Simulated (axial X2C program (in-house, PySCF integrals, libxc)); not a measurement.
# Run report: Br₂, relativistic diatomic calculation

System: Br₂, single determinant with Ω = 2 (not the lowest found).
Method: PBE0, two-component X2C with atomic mean-field Coulomb and Gaunt terms, Br dyall-cv3z (cores contracted) (axial X2C program (in-house, PySCF integrals, libxc)).

## Results in brief

- outcome: converged
- hardware: 1 CPU thread, shared host
- wall time: 6 s

## Notes

To bear in mind: 9 of the 10 points asked for were kept; at some distances an empty level lies below a filled one, since the occupations are held fixed.

## Input file
```
{"zs": [35, 35], "q": 0, "bas": ["dyall-cv3z", "dyall-cv3z"], "levels": ["PBE0", "HF", "r2SCAN"], "cc": true, "r0": 2.28, "thr": -2.0, "nmax": 90, "npts": 10, "nst": 2, "ntry": 6}
```

The line is the task of a batch: nuclear charges, charge, bases, the levels to run, a first guess of the distance and further settings. This report covers PBE0 with spin-orbit coupling. The log is that of the reference distance 2.289 Å.

The run was one of a batch that the task file lists, launched with:
```bash
python <driver script> task.json out
```

## Log
```
two-component X2C + atomic mean field  PBE0
basis functions 204  fitting functions 1152  grid points 5802
iter        total energy     max residual
   1      -5210.207969384     4.67e-01
   2      -5210.224451981     1.47e-03
   3      -5210.224457718     1.30e-04
   4      -5210.224457848     1.19e-04
   5      -5210.224457958     1.38e-05
   6      -5210.224457961     3.91e-06
   7      -5210.224457962     1.72e-06
converged
one-electron -7807.09860297  Coulomb 2500.95404328  exact exchange -45.54572459  xc functional -139.74704328  nuclear repulsion 283.19881318  atomic mean-field constant -1.98594359
```

## The points of the curve

```tsv
R (Å)	E (hartree)	dipole (D; origin at the first atom, positive when the second is positive)	highest filled (eV)	lowest empty (eV)
1.991	−5210.129202	0.00	−3.91	−5.17
2.083	−5210.171410	0.00	−4.58	−5.32
2.152	−5210.194470	0.00	−5.06	−5.43
2.220	−5210.211756	0.00	−5.51	−5.54
2.289	−5210.224458	0.00	−5.92	−5.65
2.369	−5210.234673	0.00	−6.36	−5.77
2.449	−5210.241046	0.00	−6.76	−5.88
2.552	−5210.245071	0.00	−7.21	−6.01
2.678	−5210.245586	0.00	−7.68	−6.16
```

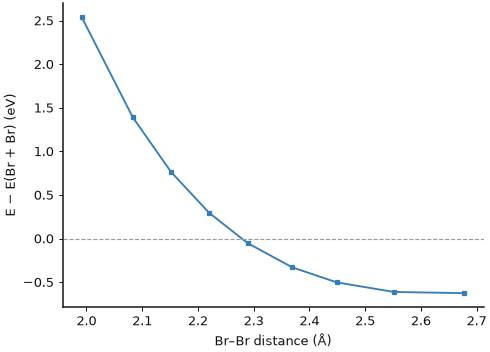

*Energy at 9 bond lengths, for one set of occupations held fixed; the line joins the points.*

The lowest point is at 2.68 Å, the end of the range, so no minimum is bracketed. The lowest point lies 0.63 eV below Br + Br.

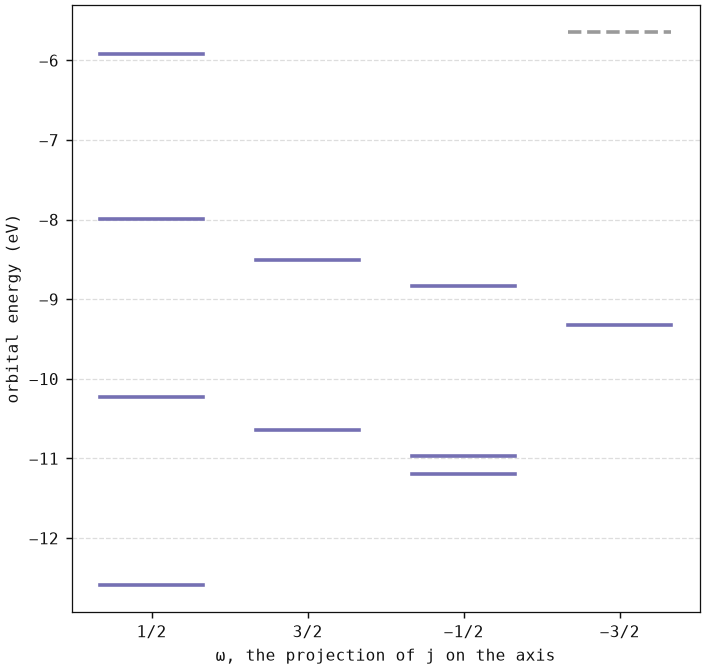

*Orbital energies near the frontier at 2.29 Å, filled (solid) and empty (dashed).*

The highest filled spinor (1/2; 40 % Br p, 40 % Br p) lies at −5.92 eV, the lowest empty one (−3/2; 49 % Br p, 49 % Br p) at −5.65 eV.
